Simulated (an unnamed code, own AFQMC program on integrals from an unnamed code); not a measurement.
# The phosphorus atom (quartet): quantum Monte Carlo beside coupled cluster, def2-SVP, part 2 of 2

unnamed code, Gaussian basis, and an in-house AFQMC program on its integrals; all values are calculated; def2-SVP, frozen cores. Earlier steps stand in the parts before.

## Step 14: Phaseless AFQMC, CISD trial on UHF

It reads the integrals that the CCSD(T) run on this determinant wrote.

On the command line:

```console
$ afqmc ham --method phaseless --trial cisd --walkers 4000 --populations 20 --least-time 60 --time-step 0.005 --steps-per-block 50 --equilibration-blocks 28 --max-blocks 4000 --target-error 8e-05 --factor-cut 1e-05 --start spin_pure --seed 258 --release-times 0.24,0.5,1,1.5 --release-step 0.02 --release-every 3 --taylor-order 6
```

Log:

```text
orbitals 13  electrons 4 1  factors 69 of 98
reference energy -340.59744453 Eh
CCSD correlation -0.07845727 Eh in 9 cycles, weight of the determinant in the CISD state 0.9516
energy of the start -340.675899 Eh
 block  time / (1/Eh)  mean weight  energy / Eh
     1     0.250  1.0000  -340.675877
     2     0.500  1.0001  -340.676120
     3     0.750  1.0000  -340.676389
     4     1.000  1.0000  -340.676616
     5     1.250  1.0000  -340.676782
     6     1.500  0.9999  -340.676866
     7     1.750  0.9999  -340.677021
     8     2.000  1.0000  -340.677053
     9     2.250  1.0000  -340.677054
    10     2.500  1.0000  -340.677187
    11     2.750  1.0000  -340.677308
    12     3.000  1.0000  -340.677198
    13     3.250  1.0000  -340.677178
    14     3.500  0.9999  -340.677129
    15     3.750  0.9999  -340.677089
    16     4.000  1.0000  -340.677075
    17     4.250  0.9999  -340.677042
    18     4.500  1.0000  -340.677186
    19     4.750  0.9999  -340.677124
    20     5.000  1.0000  -340.677156
    21     5.250  1.0001  -340.677191
    22     5.500  1.0000  -340.677201
    23     5.750  1.0002  -340.677182
    24     6.000  1.0000  -340.677215
    25     6.250  0.9998  -340.677367
    26     6.500  1.0000  -340.677282
    27     6.750  0.9999  -340.677252
    28     7.000  1.0001  -340.677277
    29     7.250  1.0000  -340.677197
    30     7.500  1.0000  -340.677184
    31     7.750  0.9999  -340.677131
    32     8.000  1.0000  -340.677254
    33     8.250  1.0001  -340.677284
    34     8.500  1.0001  -340.677328
    35     8.750  1.0001  -340.677405
    36     9.000  1.0000  -340.677326
    37     9.250  0.9999  -340.677227
    38     9.500  1.0000  -340.677299
    39     9.750  1.0001  -340.677284
    40    10.000  1.0000  -340.677310
    41    10.250  0.9999  -340.677371
    42    10.500  1.0001  -340.677254
    43    10.750  1.0000  -340.677239
    44    11.000  1.0000  -340.677356
    45    11.250  0.9999  -340.677398
    46    11.500  0.9999  -340.677337
    47    11.750  1.0001  -340.677178
    48    12.000  1.0000  -340.677278
    49    12.250  1.0000  -340.677232
    50    12.500  1.0001  -340.677256
    51    12.750  1.0000  -340.677264
    52    13.000  0.9999  -340.677216
    53    13.250  1.0001  -340.677255
    54    13.500  0.9998  -340.677322
    55    13.750  1.0000  -340.677198
    56    14.000  1.0000  -340.677098
    57    14.250  1.0001  -340.677182
    58    14.500  1.0000  -340.677157
    59    14.750  1.0000  -340.677132
    60    15.000  1.0000  -340.677136
    61    15.250  1.0000  -340.677188
    62    15.500  1.0000  -340.677098
    63    15.750  1.0001  -340.677147
    64    16.000  0.9999  -340.677158
    65    16.250  1.0000  -340.677208
    66    16.500  0.9999  -340.677186
    67    16.750  1.0000  -340.677194
    68    17.000  1.0000  -340.677307
    69    17.250  1.0000  -340.677301
    70    17.500  1.0000  -340.677331
    71    17.750  1.0001  -340.677351
    72    18.000  0.9999  -340.677352
    73    18.250  1.0000  -340.677374
    74    18.500  1.0000  -340.677379
    75    18.750  1.0002  -340.677396
    76    19.000  1.0002  -340.677384
    77    19.250  1.0000  -340.677322
    78    19.500  1.0000  -340.677290
error from the spread of 20 populations
released: time / (1/Eh)  energy / Eh  error  mean overlap
  0.24  -340.677268  0.000021  0.9999
  0.50  -340.677264  0.000013  1.0004
  1.00  -340.677278  0.000012  0.9986
  1.50  -340.677271  0.000008  0.9993
energy -340.677261 +/- 0.000021 Eh
```

Energy -9270.3005 ± 0.0006 eV. Caveats: constraint bias not in the error.

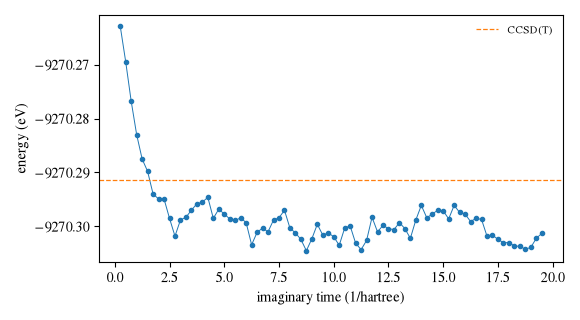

Block energies along the walk.

## Step 15: Phaseless AFQMC, single-determinant trial on UHF

It reads the integrals that the CCSD(T) run on this determinant wrote.

On the command line:

```console
$ afqmc ham --method phaseless --trial hf --walkers 4000 --populations 20 --least-time 40 --time-step 0.005 --steps-per-block 20 --equilibration-blocks 112 --max-blocks 4000 --target-error 0.00042 --factor-cut 1e-05 --start spin_pure --seed 7397 --taylor-order 6
```

Log:

```text
orbitals 13  electrons 4 1  factors 69 of 98
reference energy -340.59744453 Eh
CCSD correlation -0.07845727 Eh in 9 cycles, weight of the determinant in the CISD state 0.9516
energy of the start -340.597447 Eh
 block  time / (1/Eh)  mean weight  energy / Eh
     1     0.100  1.0001  -340.609266
     2     0.200  1.0003  -340.619388
     3     0.300  1.0005  -340.627731
     4     0.400  1.0003  -340.635532
     5     0.500  1.0003  -340.640666
     6     0.600  1.0004  -340.646204
     7     0.700  1.0004  -340.650993
     8     0.800  1.0003  -340.654451
     9     0.900  1.0001  -340.657806
    10     1.000  1.0001  -340.660246
    13     1.300  1.0001  -340.666728
    19     1.900  0.9999  -340.669936
    25     2.500  0.9999  -340.674575
    31     3.100  0.9999  -340.675826
    37     3.700  1.0002  -340.676785
    43     4.300  1.0000  -340.678026
    49     4.900  1.0000  -340.675664
    55     5.500  1.0001  -340.677259
    61     6.100  0.9999  -340.676716
    67     6.700  1.0000  -340.676049
    73     7.300  0.9999  -340.675697
    79     7.900  1.0000  -340.673249
    85     8.500  0.9999  -340.676470
    91     9.100  1.0000  -340.675921
    97     9.700  1.0001  -340.678895
   103    10.300  1.0000  -340.676388
   109    10.900  1.0000  -340.678399
   115    11.500  1.0001  -340.678750
   121    12.100  1.0000  -340.678981
   127    12.700  1.0000  -340.678944
   133    13.300  1.0001  -340.675591
   139    13.900  1.0000  -340.677970
   145    14.500  1.0000  -340.676460
   151    15.100  0.9998  -340.676942
   157    15.700  0.9999  -340.676724
   163    16.300  1.0000  -340.675049
   169    16.900  1.0002  -340.677139
   175    17.500  0.9998  -340.678577
   181    18.100  1.0000  -340.678484
   187    18.700  1.0000  -340.676074
   193    19.300  1.0001  -340.677958
   199    19.900  1.0002  -340.676926
   205    20.500  1.0000  -340.677466
   211    21.100  0.9998  -340.680212
   217    21.700  1.0000  -340.676016
   223    22.300  0.9999  -340.675918
   229    22.900  1.0000  -340.675982
   235    23.500  1.0000  -340.675248
   241    24.100  1.0000  -340.677999
error from the spread of 20 populations
energy -340.677405 +/- 0.000415 Eh
```

Energy -9270.3045 ± 0.0113 eV. Caveats: constraint bias not in the error.

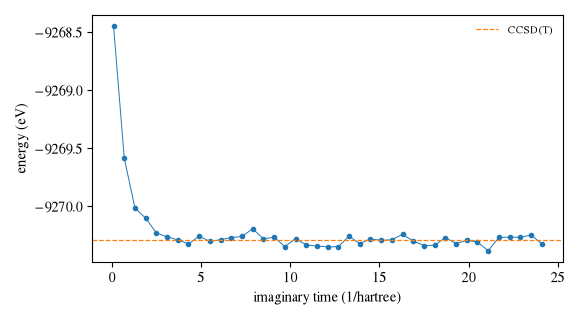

Block energies along the walk.

## Step 16: Free-projection AFQMC, CISD trial on UHF

It reads the integrals that the CCSD(T) run on this determinant wrote.

On the command line:

```console
$ afqmc ham --method free --trial cisd --walkers 4000 --time-step 0.03 --max-blocks 4000 --target-error 0.00017 --factor-cut 1e-05 --seed 983 --times 0,0.3,0.6,1.2,1.8,2.4,3.6,4.8,6 --taylor-order 8
```

Log:

```text
orbitals 13  electrons 4 1  factors 69 of 98
reference energy -340.59744453 Eh
CCSD correlation -0.07845727 Eh in 9 cycles, weight of the determinant in the CISD state 0.9516
repeat  energy at the last time / Eh  error
    10  -340.677274  0.000008
    20  -340.677273  0.000011
    30  -340.677280  0.000009
time / (1/Eh)  energy / Eh  error  mean overlap
  0.00  -340.675896  0.000002  1.0507
  0.30  -340.676657  0.000005  1.0511
  0.60  -340.676998  0.000006  1.0504
  1.20  -340.677212  0.000008  1.0504
  1.80  -340.677262  0.000006  1.0503
  2.40  -340.677256  0.000007  1.0527
  3.60  -340.677255  0.000010  1.0545
  4.80  -340.677283  0.000009  1.0530
  6.00  -340.677279  0.000009  1.0516
energy -340.677279 +/- 0.000009 Eh
```

Energy -9270.3010 ± 0.0002 eV. Caveats: remainder of the start not in the error.

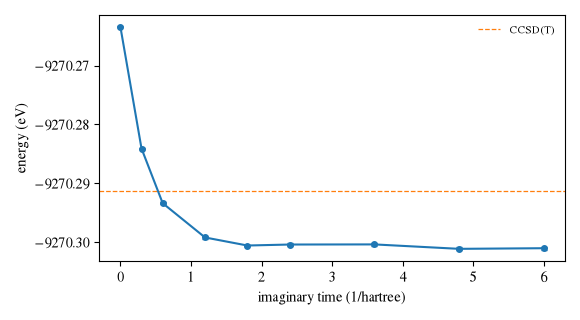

Energy against projection time, with error bars.

## Step 17: All levels side by side

The full CI on restricted orbitals is not used as the yardstick for these unrestricted rows.

On the UHF determinant, counted from CCSDTQ (a yardstick, not exact):

```
                                                              level  energy (eV)  from CCSDTQ (kJ/mol)  statistical error (kJ/mol)
                                                                 HF   -9268.1286                +209.6                                  
                                                                MP2   -9269.7992                 +48.4                                  
                                                               CCSD   -9270.2635                  +3.6                                  
                                                            CCSD(T)   -9270.2914                  +0.9                                  
                                                           CCSDT(Q)   -9270.3004                   0.0                                  
                                                             CCSDTQ   -9270.3008                   0.0                                  
              Phaseless AFQMC, CISD trial, step 0.005, 4000 walkers   -9270.3005                   0.0                         0.1
Phaseless AFQMC, single-determinant trial, step 0.005, 4000 walkers   -9270.3045                  -0.3                         1.1
         Free-projection AFQMC, CISD trial, step 0.03, 4000 walkers   -9270.3010                   0.0                         0.0
```

The functionals' totals stand on their own zeros and serve differences with other points: PBE -9278.753 eV; r2SCAN -9282.514 eV; PBE0 -9279.669 eV; B3LYP -9283.599 eV; wB97M-V -9282.538 eV; B2PLYP -9279.712 eV.

## Step 18: Results

This closing draws on all 2 parts.

```
                                                    quantity              value
                                  CCSD(T) on UHF from CCSDTQ        +0.9 kJ/mol
              Phaseless AFQMC, CISD trial on UHF from CCSDTQ   0.0 ± 0.1 kJ/mol
Phaseless AFQMC, single-determinant trial on UHF from CCSDTQ  -0.3 ± 1.1 kJ/mol
        Free-projection AFQMC, CISD trial on UHF from CCSDTQ   0.0 ± 0.0 kJ/mol
```

In words: On UHF the phaseless walk with the CISD trial lies 0.0 kJ/mol from CCSDTQ, within three error bars. Free projection has no constraint; at the last time it gives 0.0 ± 0.0 kJ/mol, and from a start that isn't spin pure other spins can mix in. Error bars are statistical and leave out the constraint, the time step and what remains of the start.
